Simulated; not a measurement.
# Gate voltage at the highest density: graphene monolayer

A layer charged from one gate needs a voltage that grows with the carrier density; the slope is e over the total capacitance.

**Method.** Plane waves with PAW datasets (the program's set soft_2), PBEsol-D3(BJ); isolated slab, charged sheet 6 Å from the outer atoms behind model barriers, atoms held, Fermi-Dirac smearing of 0.02585 eV. The voltage is that of the gate against the layer's Fermi level, from the uncharged case, which has no gap over 0.05 eV.

```
  run  added electrons (10¹³ per cm²)  gate voltage (V)
run 1                           −1.00             −1.19
run 2                           −2.00             −2.21
run 3                           −4.00             −4.18
run 4                           −7.00             −7.06
run 5                          −11.00                 ?
```

**Question.** What value belongs in the row marked “?”, and how far can the other rows tell?

A least-squares line through the 4 rows shown has slope 0.9767 and intercept −0.2415; no row lies more than 0.03 V off it. The capacitance is 1.602/0.9767 = 1.64 µF/cm², against 1.48 µF/cm² for plates 6 Å apart in vacuum; it is the larger, as where the added charge has its centre outside the outer atoms (not examined here). The line misses the origin, so the series is curved at low densities. At −11.00 it gives 0.9767 × (−11.00) + (−0.2415) = −10.99 V, beyond the rows fitted. Rounding and scatter of the rows alone allow about ±0.079 V there.

The run itself gives −10.86 V: a miss of +0.13 V, or 1.2 % of the value. The capacitance rises a little towards the highest density, as where a small density of states, a quantum capacitance in series, grows with doping.

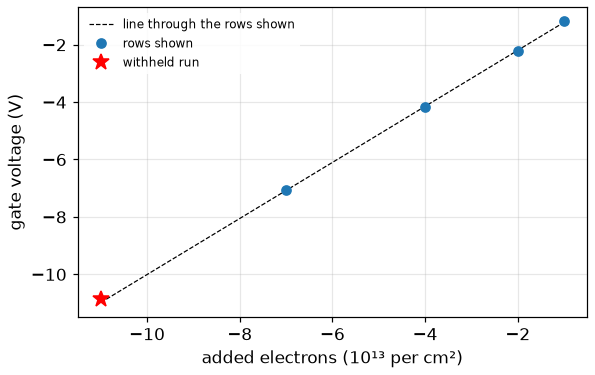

The fit and the withheld run.

Caveats: The gates are model sheets, not atoms, and low densities sample few k-points.

Wall times in the study that this comes from, which may hold more runs than are used here (PBEsol-D3(BJ), C, 2 atoms, cutoff 420 eV), all on 4 threads of Arm Neoverse V1, shared host:

| run | charge | k-mesh | wall time |
| --- | --- | --- | --- |
| cell relaxation | 0 | 18×18×1 | 2.9 s |
| SCF, bands and DOS | 0 | 114×114×1 | 58 s |
| SCF and bands | +0.005235 | 114×114×1 | 59 s |
| SCF and bands | +0.010469 | 114×114×1 | 62 s |
| SCF and bands | +0.020939 | 114×114×1 | 65 s |
| SCF and bands | +0.036643 | 114×114×1 | 66 s |
| SCF and bands | +0.057582 | 114×114×1 | 74 s |
| SCF, bands and DOS | -0.010469 | 114×114×1 | 90 s |
| SCF, bands and DOS | -0.031408 | 114×114×1 | 89 s |
| relaxation of atoms | -0.031408 | 24×24×1 | 6.8 s |
| relaxation of atoms | -0.010469 | 24×24×1 | 5.5 s |

[Logs are printed without paths, hosts, clocks, repeated set-up lines and the standing remarks that a program may print on its own settings, such as how far it seeks lower states.]
